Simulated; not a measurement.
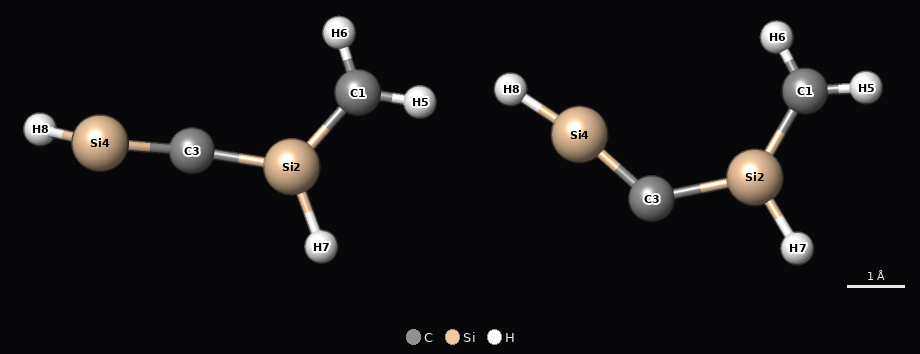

Two geometries of C2H4Si2, drawn at one scale. One is the start of a relaxation, the other its converged end. The picture is a ball-and-stick view, seen face on.

The calculation used UKS PBE-D4/def2-SVP. (collinear spin; force threshold 0.02 eV/Å; at most 50 steps)

Question: Which one is relaxed?

Answer: The left one is the relaxed one. The run was meant to prepare an end point of a later path (hydrogen shift) calculation, from a guessed geometry; whether the relaxed structure still is that end point isn't judged here. Over 16 accepted moves (19 points after the start) the energy falls by 64.9 kJ/mol. Largest force component: 1.8 eV/Å at the start, 0.0083 eV/Å at the end. The line search rejected the trial steps at points 11, 12, 15 of the run, counted from 0. The largest move after the best rigid fit is that of C3, 0.85 Å. Largest moves by element: C 0.85 Å, H 0.82 Å, Si 0.65 Å. Among the contacts that change: Si2–C3 1.854 → 1.784 Å, Si4–H8 1.455 → 1.512 Å, Si2–H7 1.464 → 1.498 Å, C1–H5 1.076 → 1.102 Å. Bond angles that change, for instance: C3–Si4–H8 171.6° → 119.9°, Si2–C3–Si4 126.9° → 158.3°, C3–Si2–H7 109.5° → 119.4°. Among other motions, groups turn about Si2–C3 by about 105°. Cost: 50 s on 2 threads of Intel(R) Xeon(R) Platinum 8488C (Sapphire Rapids), on a shared host, peak memory 0.2 GiB.
